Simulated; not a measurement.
# Tl2Ag2Pb: what a guessed cell relaxes into, part 2 of 2

The task: take a trial cell of Tl2Ag2Pb to zero force and stress.

DFT PBE, scalar-relativistic, plane waves, PAW. Earlier steps stand in the parts before.

## (4) Relaxation on the finer mesh

The end of the coarse run is made exact in the group found at a tolerance of 0.06 Å and reduced to its primitive cell.

The input, input.yaml:

```yaml
crystal:
  lattice:
    - [4.5311887974, 0.0, 0.0]
    - [0.0, 4.5311887974, 0.0]
    - [0.0, 0.0, 9.4731110631]
  atoms:
    - { symbol: Tl, position: [0.0, 0.5, 0.0] }
    - { symbol: Tl, position: [0.5, 0.0, 0.0] }
    - { symbol: Ag, position: [0.0, 0.0, 0.790343115] }
    - { symbol: Ag, position: [0.0, 0.0, 0.209656885] }
    - { symbol: Pb, position: [0.0, 0.0, 0.5] }
basis:
  ecutwfc: 420
kpoints:
  mp_grid: { grid: [8, 8, 4] }
hamiltonian:
  xc: pbe
scf:
  occupations: { method: gaussian, width: 0.1 }
output:
  forces: true
  stress: true
  eigenvalues: true
  write_density: true
  write_potential: true
  elf: true
  volumetric_format: npy
relax:
  adjacent_minimum: "off"
  f_tol: 0.01
  max_steps: 80
  cell: { stress_tol: 0.05 }
```

Started as:

```
$ dft run input.yaml --threads 1 --pin off --max-ram 2560MiB --backend cpu --events-out ev --progress --plain --runs-dir out
```

The log of the run:

```text
Warning: RAYON_NUM_THREADS=1 ignored (pool sized by the plan → 1); use --threads N
Engine: dft, x86_64-unknown-linux-gnu
Pseudopotentials: kind: paw
Pseudopotential: Tl, paw, valence charge 13, recommended cutoff 420 eV (normal), Tl.paw
Pseudopotential: Ag, paw, valence charge 19, recommended cutoff 420 eV (normal), Ag.paw
Pseudopotential: Pb, paw, valence charge 14, recommended cutoff 420 eV (normal), Pb.paw
Functional definition: PBE
  parameter kappa = 0.804
  parameter beta = 0.06672455060314922
  exchange = pbe_x(kappa = kappa, mu = beta*pi^2/3)
  correlation = pbe_c(beta = beta)
Crystal: 5 atoms, lattice volume = 194.499 Å³
Basis set: ecut = 420 eV, 3807 PW (Γ), exchange–correlation on 64×64×128 points (8 copies of the dense FFT grid, shifted against one another)
Bands: 47, of which v1, the nominal top of the filled ones, is band 39 counted from 1 (38 counted from 0)
Symmetry: 16 space group operations
Space group: P4/mmm (ITA 123), of the structure as read, at distance tolerance 5.8e-5 Å
k-points: 45 of 256
Non-local potential: Tl, projectors of the file, l = 0: 2, l = 1: 2, l = 2: 2, l = 3: 1
Non-local potential: Ag, projectors of the file, l = 0: 3, l = 1: 2, l = 2: 2, l = 3: 1
Non-local potential: Pb, projectors of the file, l = 0: 2, l = 1: 2, l = 2: 2, l = 3: 2
PAW form: soft (Blöchl's): semilocal exchange-correlation on the pseudo side does not see the compensation charge
PAW one-centre angular grid: Tl, 590 points (default); XC on 64 Gauss nodes
PAW one-centre angular grid: Ag, 590 points (default); XC on 64 Gauss nodes
PAW one-centre angular grid: Pb, 590 points (default); XC on 64 Gauss nodes
Initial density: superposition of atomic densities (neutral atoms: chi_scale 0, normalization atom), corrected by the library's trained network
Initial wavefunctions: pseudopotential atomic-orbital guess
Functional: x = pbe(κ = 0.804, μ = 0.2195149727645171), c = pbe(β = 0.06672455060314922)
SCF iter   1: F=—  HF=-49973.170660 eV  |F-HF|=—  |Δ(HF+E_count)|=         —  Δρ=1.18e-3  dr2=6.22e-3  ethr=1.77e-3  ⟨swp⟩=7.3  Hψ=8204  notcnv=0  defer=1
preconditioner: auto → LDOS  [metal: Δε(μ)=0.012 eV  Ē_g=11.572 eV  σ=0.100 eV  W_gap=0.07  n_scr=38 (ndim 8)  ℏωp=21.0 eV  f_vac=0.210  D(μ)=2.06/eV (n_scr^D=4)  β→1.0]
SCF iter   2: F=—  HF=-49973.173718 eV  |F-HF|=—  |Δ(HF+E_count)|=   3.06e-3  Δρ=8.40e-4  dr2=2.01e-3  ethr=7.97e-6  ⟨swp⟩=2.1  Hψ=4056  notcnv=0  defer=44
SCF iter   3: F=—  HF=-49973.173468 eV  |F-HF|=—  |Δ(HF+E_count)|=   2.49e-4  Δρ=3.96e-4  dr2=6.28e-4  ethr=2.57e-6  ⟨swp⟩=2.0  Hψ=3674  notcnv=0  defer=44
SCF iter   4: F=—  HF=-49973.173419 eV  |F-HF|=—  |Δ(HF+E_count)|=   4.96e-5  Δρ=1.54e-4  dr2=8.69e-5  ethr=8.05e-7  ⟨swp⟩=2.0  Hψ=2557  notcnv=0  defer=44
SCF iter   5: F=—  HF=-49973.173626 eV  |F-HF|=—  |Δ(HF+E_count)|=   2.07e-4  Δρ=5.60e-5  dr2=6.48e-6  ethr=1.11e-7  ⟨swp⟩=2.0  Hψ=2714  notcnv=0  defer=44
SCF iter   6: F=—  HF=-49973.173625 eV  |F-HF|=—  |Δ(HF+E_count)|=   3.13e-7  Δρ=1.11e-5  dr2=3.19e-7  ethr=8.30e-9  ⟨swp⟩=2.2  Hψ=2929  notcnv=0  defer=44
SCF iter   7: F=-49973.173626 eV  HF=-49973.173626 eV  |F-HF|=1.93e-8  |Δ(HF+E_count)|=   4.17e-7  Δρ=2.73e-6  dr2=2.28e-8  ethr=1.28e-10  ⟨swp⟩=14.2  Hψ=15655  notcnv=0
SCF 1 converged in 7 iterations: F = -49973.173626 eV  dr2 = 2.28e-8
relax step   1: F+E_penalty+E_count = -49973.17362564 eV  Δ(F+E_penalty+E_count) = +0.000e0 eV  max|allowed force component| = 8.485e-2 eV/Å  Δτ_max = 0.0000 Å  P = -0.069 GPa  Ω = 194.499 Å³  (7 SCF iters, dr2 threshold 1.00e-7 eV, accepted)
Crystal: 5 atoms, lattice volume = 193.054 Å³
Basis set: ecut = 420 eV, 3783 PW (Γ), exchange–correlation on 64×64×128 points (8 copies of the dense FFT grid, shifted against one another)
Initial density: handed on by an earlier stage of this run
Initial wavefunctions: those handed on with the density
iter 1 solved again at ethr=7.26e-6 eV; its pass at ethr=3.10e-3 eV (dr2=5.66e-3 eV) is discarded
SCF iter   1: F=—  HF=-49973.182071 eV  |F-HF|=—  |Δ(HF+E_count)|=         —  Δρ=8.76e-4  dr2=5.72e-3  ethr=7.26e-6  ⟨swp⟩=1.8  Hψ=10194  notcnv=0
preconditioner: auto → LDOS  [metal: Δε(μ)=0.020 eV  Ē_g=11.575 eV  σ=0.100 eV  W_gap=0.11  n_scr=38 (ndim 8)  ℏωp=21.0 eV  f_vac=0.210  D(μ)=2.05/eV (n_scr^D=4)  β→1.0]
SCF iter   2: F=—  HF=-49973.182002 eV  |F-HF|=—  |Δ(HF+E_count)|=   6.98e-5  Δρ=7.57e-4  dr2=4.22e-3  ethr=7.26e-6  ⟨swp⟩=2.0  Hψ=2918  notcnv=0
SCF iter   3: F=—  HF=-49973.181262 eV  |F-HF|=—  |Δ(HF+E_count)|=   7.39e-4  Δρ=1.08e-4  dr2=6.35e-5  ethr=5.41e-6  ⟨swp⟩=2.0  Hψ=2681  notcnv=0
SCF iter   4: F=—  HF=-49973.181488 eV  |F-HF|=—  |Δ(HF+E_count)|=   2.25e-4  Δρ=2.50e-5  dr2=2.02e-6  ethr=8.14e-8  ⟨swp⟩=2.0  Hψ=3335  notcnv=0
SCF iter   5: F=-49973.181488 eV  HF=-49973.181488 eV  |F-HF|=2.80e-8  |Δ(HF+E_count)|=   4.97e-7  Δρ=8.19e-6  dr2=1.41e-7  ethr=5.77e-10  ⟨swp⟩=11.6  Hψ=15934  notcnv=0
SCF 2 converged in 5 iterations: F = -49973.181488 eV  dr2 = 1.41e-7
relax step   2: F+E_penalty+E_count = -49973.18148804 eV  Δ(F+E_penalty+E_count) = -7.862e-3 eV  max|allowed force component| = 2.136e-2 eV/Å  Δτ_max = 0.0252 Å  P = -0.037 GPa  Ω = 193.054 Å³  energy of the carried Pulay correction = +2.777e-4 eV  (5 SCF iters, dr2 threshold 4.50e-7 eV, accepted)
Crystal: 5 atoms, lattice volume = 188.818 Å³
Basis set: ecut = 420 eV, 3721 PW (Γ), exchange–correlation on 64×64×128 points (8 copies of the dense FFT grid, shifted against one another)
iter 1 solved again at ethr=5.12e-5 eV; its pass at ethr=3.10e-3 eV (dr2=3.99e-2 eV) is discarded
SCF iter   1: F=—  HF=-49973.194180 eV  |F-HF|=—  |Δ(HF+E_count)|=         —  Δρ=1.96e-3  dr2=4.08e-2  ethr=5.12e-5  ⟨swp⟩=1.2  Hψ=9808  notcnv=0
preconditioner: auto → LDOS  [metal: Δε(μ)=0.041 eV  Ē_g=11.617 eV  σ=0.100 eV  W_gap=0.22  n_scr=38 (ndim 8)  ℏωp=21.3 eV  f_vac=0.197  D(μ)=2.22/eV (n_scr^D=8)  β→1.0]
SCF iter   2: F=—  HF=-49973.192250 eV  |F-HF|=—  |Δ(HF+E_count)|=   1.93e-3  Δρ=1.65e-3  dr2=1.73e-2  ethr=5.12e-5  ⟨swp⟩=2.0  Hψ=2780  notcnv=0
SCF iter   3: F=—  HF=-49973.189146 eV  |F-HF|=—  |Δ(HF+E_count)|=   3.10e-3  Δρ=3.07e-4  dr2=4.15e-4  ethr=2.21e-5  ⟨swp⟩=2.0  Hψ=2694  notcnv=0
SCF iter   4: F=—  HF=-49973.189099 eV  |F-HF|=—  |Δ(HF+E_count)|=   4.68e-5  Δρ=8.35e-5  dr2=1.83e-5  ethr=5.32e-7  ⟨swp⟩=2.0  Hψ=2698  notcnv=0
SCF iter   5: F=—  HF=-49973.189254 eV  |F-HF|=—  |Δ(HF+E_count)|=   1.55e-4  Δρ=5.84e-5  dr2=5.77e-6  ethr=2.35e-8  ⟨swp⟩=2.0  Hψ=3786  notcnv=0
SCF iter   6: F=—  HF=-49973.189254 eV  |F-HF|=—  |Δ(HF+E_count)|=   6.85e-7  Δρ=1.02e-5  dr2=2.11e-7  ethr=7.40e-9  ⟨swp⟩=2.1  Hψ=3739  notcnv=0
SCF iter   7: F=-49973.189254 eV  HF=-49973.189254 eV  |F-HF|=4.04e-9  |Δ(HF+E_count)|=   2.35e-7  Δρ=2.38e-6  dr2=1.59e-8  ethr=2.06e-10  ⟨swp⟩=10.9  Hψ=14113  notcnv=0
SCF 3 converged in 7 iterations: F = -49973.189254 eV  dr2 = 1.59e-8
relax step   3: F+E_penalty+E_count = -49973.18925399 eV  Δ(F+E_penalty+E_count) = -7.766e-3 eV  max|allowed force component| = 2.591e-2 eV/Å  Δτ_max = 0.0452 Å  P = +0.114 GPa  Ω = 188.818 Å³  energy of the carried Pulay correction = +1.112e-3 eV  (7 SCF iters, dr2 threshold 1.60e-7 eV, accepted)
Crystal: 5 atoms, lattice volume = 189.881 Å³
iter 1 solved again at ethr=2.90e-6 eV; its pass at ethr=3.10e-3 eV (dr2=2.26e-3 eV) is discarded
SCF iter   1: F=—  HF=-49973.189568 eV  |F-HF|=—  |Δ(HF+E_count)|=         —  Δρ=3.82e-4  dr2=2.47e-3  ethr=2.90e-6  ⟨swp⟩=2.1  Hψ=9273  notcnv=0
preconditioner: auto → LDOS  [metal: Δε(μ)=0.039 eV  Ē_g=11.592 eV  σ=0.100 eV  W_gap=0.22  n_scr=38 (ndim 8)  ℏωp=21.2 eV  f_vac=0.197  D(μ)=2.38/eV (n_scr^D=8)  β→1.0]
SCF iter   2: F=—  HF=-49973.189387 eV  |F-HF|=—  |Δ(HF+E_count)|=   1.81e-4  Δρ=4.38e-4  dr2=5.32e-4  ethr=2.90e-6  ⟨swp⟩=2.0  Hψ=2687  notcnv=0
SCF iter   3: F=—  HF=-49973.189284 eV  |F-HF|=—  |Δ(HF+E_count)|=   1.02e-4  Δρ=1.01e-4  dr2=1.93e-5  ethr=6.82e-7  ⟨swp⟩=2.0  Hψ=3740  notcnv=0
SCF iter   4: F=—  HF=-49973.189440 eV  |F-HF|=—  |Δ(HF+E_count)|=   1.56e-4  Δρ=1.93e-5  dr2=1.36e-6  ethr=2.48e-8  ⟨swp⟩=2.0  Hψ=3750  notcnv=0
SCF iter   5: F=-49973.189440 eV  HF=-49973.189440 eV  |F-HF|=2.28e-8  |Δ(HF+E_count)|=   3.43e-8  Δρ=6.30e-6  dr2=1.09e-7  ethr=1.56e-10  ⟨swp⟩=10.7  Hψ=14902  notcnv=0
SCF 4 converged in 5 iterations: F = -49973.189440 eV  dr2 = 1.09e-7
relax step   4: F+E_penalty+E_count = -49973.18944020 eV  Δ(F+E_penalty+E_count) = -1.862e-4 eV  max|allowed force component| = 1.691e-2 eV/Å  Δτ_max = 0.0013 Å  P = -0.010 GPa  Ω = 189.881 Å³  energy of the carried Pulay correction = +9.002e-4 eV  (5 SCF iters, dr2 threshold 1.21e-7 eV, accepted)
Crystal: 5 atoms, lattice volume = 189.728 Å³
iter 1 solved again at ethr=6.28e-8 eV; its pass at ethr=3.10e-3 eV (dr2=4.90e-5 eV) is discarded
SCF iter   1: F=—  HF=-49973.189361 eV  |F-HF|=—  |Δ(HF+E_count)|=         —  Δρ=6.73e-5  dr2=5.10e-5  ethr=6.28e-8  ⟨swp⟩=2.4  Hψ=9249  notcnv=0
preconditioner: auto → LDOS  [metal: Δε(μ)=0.013 eV  Ē_g=11.593 eV  σ=0.100 eV  W_gap=0.08  n_scr=38 (ndim 8)  ℏωp=21.2 eV  f_vac=0.197  D(μ)=2.36/eV (n_scr^D=8)  β→1.0]
SCF iter   2: F=—  HF=-49973.189376 eV  |F-HF|=—  |Δ(HF+E_count)|=   1.51e-5  Δρ=3.84e-5  dr2=5.10e-6  ethr=6.28e-8  ⟨swp⟩=2.0  Hψ=2502  notcnv=0
SCF iter   3: F=—  HF=-49973.189530 eV  |F-HF|=—  |Δ(HF+E_count)|=   1.54e-4  Δρ=2.77e-5  dr2=1.53e-6  ethr=6.53e-9  ⟨swp⟩=2.0  Hψ=3809  notcnv=0
SCF iter   4: F=—  HF=-49973.189530 eV  |F-HF|=—  |Δ(HF+E_count)|=   4.02e-7  Δρ=4.42e-6  dr2=7.53e-8  ethr=1.96e-9  ⟨swp⟩=2.0  Hψ=2617  notcnv=0
SCF iter   5: F=-49973.189530 eV  HF=-49973.189530 eV  |F-HF|=2.89e-9  |Δ(HF+E_count)|=   1.26e-8  Δρ=1.63e-6  dr2=4.74e-9  ethr=2.29e-11  ⟨swp⟩=8.3  Hψ=12769  notcnv=0
SCF 5 converged in 5 iterations: F = -49973.189530 eV  dr2 = 4.74e-9
relax step   5: F+E_penalty+E_count = -49973.18952957 eV  Δ(F+E_penalty+E_count) = -8.937e-5 eV  max|allowed force component| = 1.113e-3 eV/Å  Δτ_max = 0.0020 Å  P = -0.000 GPa  Ω = 189.728 Å³  energy of the carried Pulay correction = +9.306e-4 eV  (5 SCF iters, dr2 threshold 1.79e-8 eV, accepted)
Basis set: ecut = 420 eV, 3721 PW (Γ), exchange–correlation on 60×60×144 points (8 copies of the dense FFT grid, shifted against one another)
Initial wavefunctions: pseudopotential atomic-orbital guess (no wavefunctions were taken with the density)
iter 1 solved again at ethr=1.55e-7 eV; its pass at ethr=3.10e-3 eV (dr2=1.21e-4 eV) is discarded
SCF iter   1: F=—  HF=-49973.188590 eV  |F-HF|=—  |Δ(HF+E_count)|=         —  Δρ=6.99e-5  dr2=1.36e-6  ethr=1.55e-7  ⟨swp⟩=3.8  Hψ=13586  notcnv=0
preconditioner: auto → LDOS  [metal: Δε(μ)=0.017 eV  Ē_g=11.593 eV  σ=0.100 eV  W_gap=0.09  n_scr=38 (ndim 8)  ℏωp=21.2 eV  f_vac=0.198  D(μ)=2.36/eV (n_scr^D=8)  β→1.0]
SCF iter   2: F=—  HF=-49973.188595 eV  |F-HF|=—  |Δ(HF+E_count)|=   4.68e-6  Δρ=1.92e-5  dr2=4.79e-7  ethr=1.75e-9  ⟨swp⟩=2.0  Hψ=3878  notcnv=0
SCF iter   3: F=—  HF=-49973.188595 eV  |F-HF|=—  |Δ(HF+E_count)|=   1.19e-7  Δρ=1.18e-5  dr2=2.25e-7  ethr=6.14e-10  ⟨swp⟩=2.0  Hψ=3870  notcnv=0
SCF iter   4: F=—  HF=-49973.188595 eV  |F-HF|=—  |Δ(HF+E_count)|=   3.70e-8  Δρ=3.23e-6  dr2=1.68e-8  ethr=2.88e-10  ⟨swp⟩=2.0  Hψ=2575  notcnv=0
SCF iter   5: F=—  HF=-49973.188595 eV  |F-HF|=—  |Δ(HF+E_count)|=   3.47e-9  Δρ=6.69e-7  dr2=6.94e-10  ethr=2.15e-11  ⟨swp⟩=2.0  Hψ=3199  notcnv=0
SCF iter   6: F=-49973.188595 eV  HF=-49973.188595 eV  |F-HF|=1.46e-11  |Δ(HF+E_count)|=  4.37e-11  Δρ=6.73e-8  dr2=6.80e-12  ethr=1.00e-12  ⟨swp⟩=5.8  Hψ=11615  notcnv=0
SCF 6 converged in 6 iterations: F = -49973.188595 eV  dr2 = 6.80e-12
relax step   6: F+E_penalty+E_count = -49973.18859484 eV  Δ(F+E_penalty+E_count) = +9.347e-4 eV  max|allowed force component| = 9.781e-4 eV/Å  Δτ_max = 0.0000 Å  P = -0.002 GPa  Ω = 189.728 Å³  stress off target by 3.51e-3 GPa  SCF on the basis re-selected at this cell (its energy is not comparable with the rows above)  (6 SCF iters)
basis re-selected at this cell: Δ(F+E_penalty+E_count) = +9.347e-4 eV, ΔP = -0.001 GPa vs the last step (what re-selecting the basis moved, of the pressure what is left beyond the Pulay correction that the steps carried, after the strain that the cell walked since its last selection, with what the two solves' SCF thresholds leave and, on support functions, any second-order correction that the steps lacked; it is no measure of the basis error at this ecutwfc). The dense FFT grid was sized anew with the basis: this SCF ran on 30×30×72 points, the steps before it on 32×32×64, so part of this shift can come from that change (see relax.cell in the input reference). This SCF's stress stands 3.51e-3 GPa from its target on what of the cell is left free (relax.cell.stress_tol is 5.00e-2 GPa) and its largest allowed force component is 9.78e-4 eV/Å (relax.f_tol is 1.00e-2 eV/Å): within both
SCF converged after 6 iterations
Free energy (F): -49973.188595 eV
Harris-Foulkes:  -49973.188595 eV  (|F-HF|=1.46e-11)
Internal energy: -49973.176778 eV  (E = F + TS)
E sigma→0 (E₀):  -49973.182686 eV
Entropy (-TS):   -0.011817 eV (-2.363 meV/atom)
Fermi energy:    6.561929 eV
--- Per-component energies (eV) ---
  E_band       = -1058.091610
  E_kinetic    = 2010.744940
  E_local      = -12479.534947  (includes V_loc(G=0)·N_el)
  E_nonlocal   = 1144.813318
  E_hartree    = 5428.585517
  E_xc         = -1047.053334
  E_vxc        = -879.986428  (∫ρ·V_xc dr)
  E_paw        = -38542.548037  (= ΣΔE_a)
  E_vpaw       = -1711.300067  (= ΣTr[D̂ρ^β])
  E_aug_tail   = 0.000736  (compensation charges beyond the density's cutoff)
  E_ewald      = -6488.184970
  E_smearing   = -0.011817  (= −TS)
  E_closure    = -0.000000  (closes the sum)
  Σ components = -49973.188595   (vs F -49973.188595, Δ=0.00e0)
--- Forces (eV/Å), atoms counted from 1 ---
  atom   1  Tl     0.00000000     0.00000000     0.00000000
  atom   2  Tl    -0.00000000     0.00000000     0.00000000
  atom   3  Ag     0.00000000     0.00000000     0.00097808
  atom   4  Ag     0.00000000     0.00000000    -0.00097808
  atom   5  Pb    -0.00000000    -0.00000000     0.00000000
  max |Σ_I F_I| component: 2.41e-29 eV/Å
--- Stress (GPa, compression-positive) ---
       -0.003513       0.000000       0.000000
        0.000000      -0.003513       0.000000
        0.000000       0.000000       0.002166
  P = ⅓ Tr σ = -0.0016 GPa (-0.016 kbar)
--- Band table (eV; the first three rows and the last of 45) ---
  k-point 0: bands = ["-85.2850", "-85.2849", "-48.8489", "-48.8484", "-48.7367", "-48.7367", "-48.7367", "-48.7367", "-10.5895", "-10.5664", "-10.5379", "-10.4756", "-10.4756", "-5.7997", "-5.5796", "-5.4372", "-5.2438", "-5.2438", "-4.8395", "-4.8395", "-4.7917", "-4.6682", "-4.3179", "-2.5485", "-2.0068", "1.9418", "2.0206", "2.0323", "2.0323", "2.2408", "2.4058", "2.4157", "2.4157", "2.5303", "2.5480", "2.9548", "4.9440", "6.5186", "6.8794", "6.8794", "7.7576", "8.7637", "8.7637", "11.0389", "11.7347", "12.0008", "12.1843"]
  k-point 1: bands = ["-85.2850", "-85.2849", "-48.8488", "-48.8485", "-48.7367", "-48.7367", "-48.7367", "-48.7367", "-10.5895", "-10.5664", "-10.5378", "-10.4756", "-10.4756", "-5.7997", "-5.5795", "-5.4373", "-5.2438", "-5.2438", "-4.8395", "-4.8395", "-4.7917", "-4.6682", "-4.3179", "-2.5018", "-2.0768", "1.9440", "2.0206", "2.0552", "2.0552", "2.2408", "2.3736", "2.3867", "2.3867", "2.5305", "2.5477", "3.2759", "4.9440", "5.5008", "6.9407", "6.9407", "8.6401", "8.6401", "8.9721", "11.0238", "11.6957", "11.8642", "12.4898"]
  k-point 2: bands = ["-85.2849", "-85.2849", "-48.8487", "-48.8486", "-48.7367", "-48.7367", "-48.7367", "-48.7367", "-10.5895", "-10.5664", "-10.5377", "-10.4756", "-10.4756", "-5.7997", "-5.5795", "-5.4373", "-5.2438", "-5.2438", "-4.8395", "-4.8395", "-4.7917", "-4.6682", "-4.3179", "-2.4339", "-2.1674", "1.9458", "2.0206", "2.0827", "2.0827", "2.2409", "2.3530", "2.3530", "2.3547", "2.5308", "2.5474", "3.8429", "4.5868", "4.9440", "7.0090", "7.0090", "8.5151", "8.5151", "10.4396", "10.6669", "11.5731", "11.6613", "12.3565"]
  k-point 44: bands = ["-85.2849", "-85.2849", "-48.8486", "-48.8486", "-48.7369", "-48.7369", "-48.7368", "-48.7368", "-10.5790", "-10.5534", "-10.5259", "-10.4819", "-10.4819", "-5.5469", "-5.5469", "-5.3747", "-5.2520", "-5.0164", "-5.0164", "-4.8335", "-4.7719", "-4.7311", "-4.7311", "-1.5715", "0.5605", "0.5605", "1.4102", "2.0828", "2.0828", "2.2408", "2.4392", "2.5346", "2.6092", "2.7052", "3.0182", "3.0182", "3.4833", "4.8094", "5.9296", "5.9296", "6.0456", "7.8474", "8.0445", "8.0445", "10.4171", "10.6463", "10.6463"]
--- Relaxed structure (5 steps of the walk, 5 accepted, 1 SCFs on fresh bases) ---
  F+E_penalty+E_count = -49973.18859484 eV   max|allowed force component| = 9.781e-4 eV/Å   (the final SCF, on the basis selected at the relaxed cell)
  cell:  # Å, volume = 189.7277 Å³
    - [4.4224199237881425, -1.2426083772715347e-33, 0.0]
    - [-1.2426083772715347e-33, 4.4224199237881425, 0.0]
    - [0.0, 0.0, 9.700874406655732]
  atoms:
    - { symbol: Tl, position: [4.521015580371491e-35, 0.5, 9.156038942338404e-21] }
    - { symbol: Tl, position: [0.5, 3.297369424391402e-35, 9.156038942338404e-21] }
    - { symbol: Ag, position: [8.007659986827658e-35, -1.5175204702385405e-35, 0.7832525328972999] }
    - { symbol: Ag, position: [1.2357663960596776e-34, -2.048818665508051e-35, 0.21674746710269996] }
    - { symbol: Pb, position: [1.113733841833712e-34, -8.533977261516518e-36, 0.5] }
```

Run time: 4.1 min. Hardware: 1 thread of AMD EPYC (Zen 3), shared host; peak memory 0.66 GiB.

Step by step:

```
step  energy from step 1 (eV/cell)  largest force component (eV/Å)  pressure (GPa)  volume (Å³)
   1                        0.0000                          0.0849           -0.07       194.50
   2                       -0.0079                          0.0214           -0.04       193.05
   3                       -0.0156                          0.0259            0.11       188.82
   4                       -0.0158                          0.0169           -0.01       189.88
   5                       -0.0159                          0.0011            0.00       189.73
   6                       -0.0150                          0.0010            0.00       189.73
```

Step 1 is the start. Step 6 repeats the geometry before it on a plane-wave basis chosen anew for that cell, so its energy need not be comparable with the rows above.

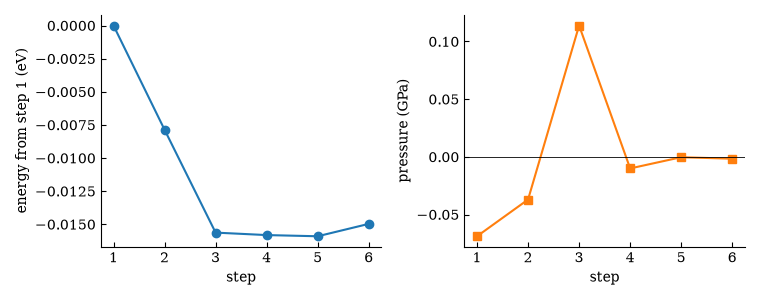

Energy and pressure along the relaxation.

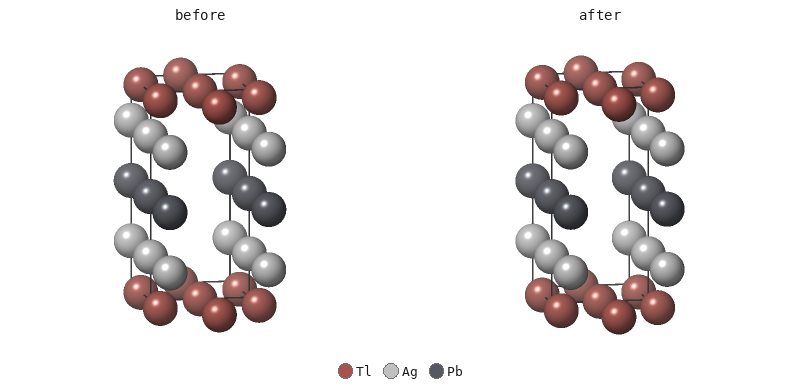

Before and after, at one scale.

|  | before | after | change |
| --- | --- | --- | --- |
| a (Å) | 4.531 | 4.422 | -2.4 % |
| b (Å) | 4.531 | 4.422 | -2.4 % |
| c (Å) | 9.473 | 9.701 | +2.4 % |
| volume (Å³/atom) | 38.90 | 37.95 | -2.5 % |
| shortest distance (Å) | 2.750 | 2.748 | -0.1 % |
| space group (0.01 Å) | P4/mmm | P4/mmm | same |

Forces and stress were held to the start's 16 operations: a distortion of lower symmetry was not tested.

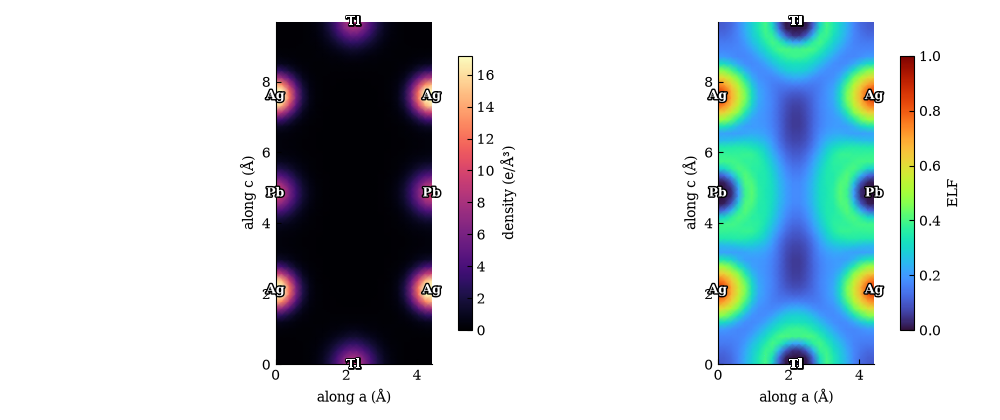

Density (left) and ELF (right) in a lattice plane of the grid's cell (edges 4.42 and 9.70 Å, at 0.000 of the third edge), which holds Tl and Ag and Pb. Only atoms in the plane are labelled; the density scale stops at 17.18 e/Å³. Both are smooth fields of the valence electrons: close to the nuclei they are not physical.

## (5) Outcome

What follows sums up all 2 parts. Changes of volume or cell count from the first structure of part 1.

| quantity | value |
| --- | --- |
| symmetry at the end (tolerance 0.05 Å) | space group P4/mmm (No. 123) |
| conventional cell | a = 4.422 Å, b = 4.422 Å, c = 9.701 Å, α = 90.00°, β = 90.00°, γ = 90.00° |
| volume | 37.95 Å³/atom |
| energy over the elements | +0.53 eV/atom |
| gap on the mesh | none (metal) |

The space group P4/mmm (No. 123) is kept, and the volume per atom grows by 30.4 % from the first guess. With a positive formation energy it can't be a ground state. No finished test with a distortion of lower symmetry is shown, so the end may be a saddle point. The runs treat Pb, Tl without spin-orbit coupling.
